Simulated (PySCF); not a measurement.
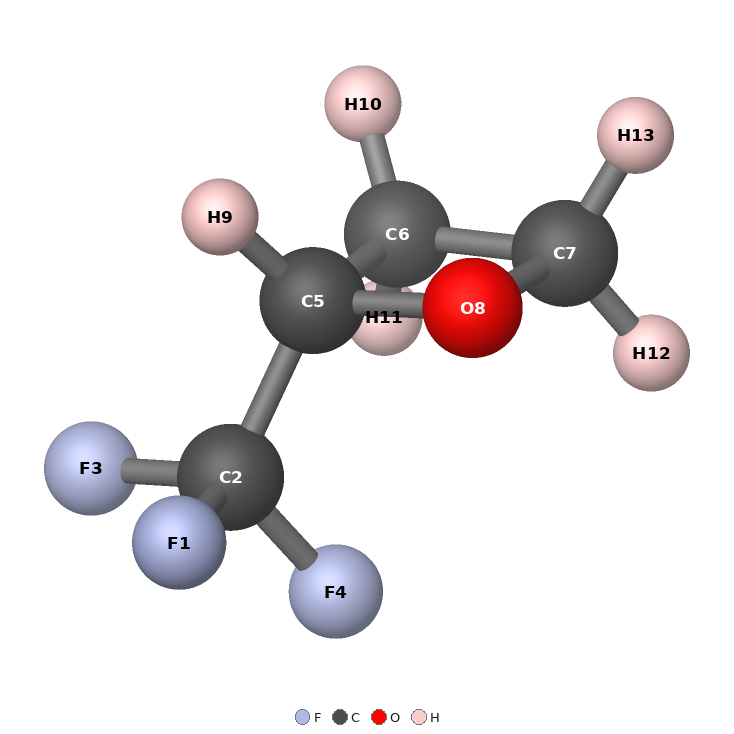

The geometry was computed by an optimisation with GFN2-xTB. No frequency run is at hand to confirm it as a minimum. Electric field gradients from the ground-state density, PBE0/pcSseg-1 (PySCF 2.14.0), non-relativistic apart from any core potentials.

Give the largest field-gradient component, the quadrupole coupling constant and the asymmetry for 17O at O8 (Q = −25.6 mb), 2H at H9 (Q = 2.86 mb), 2H at H10 (Q = 2.86 mb).

| atom | V_zz (a.u.) | e²qQ/h (MHz) | η |
| --- | --- | --- | --- |
| O8 | −2.027 | 12.19 | 0.87 |
| H9 | 0.284 | 0.191 | 0.04 |
| H10 | 0.315 | 0.212 | 0.01 |

The PBE0/pcSseg-1 NMR shielding run behind this (13 atoms in its input) took 39 s on one thread of Arm Neoverse N1, with a peak memory of 0.69 GiB. The host was shared, so the time is rough.
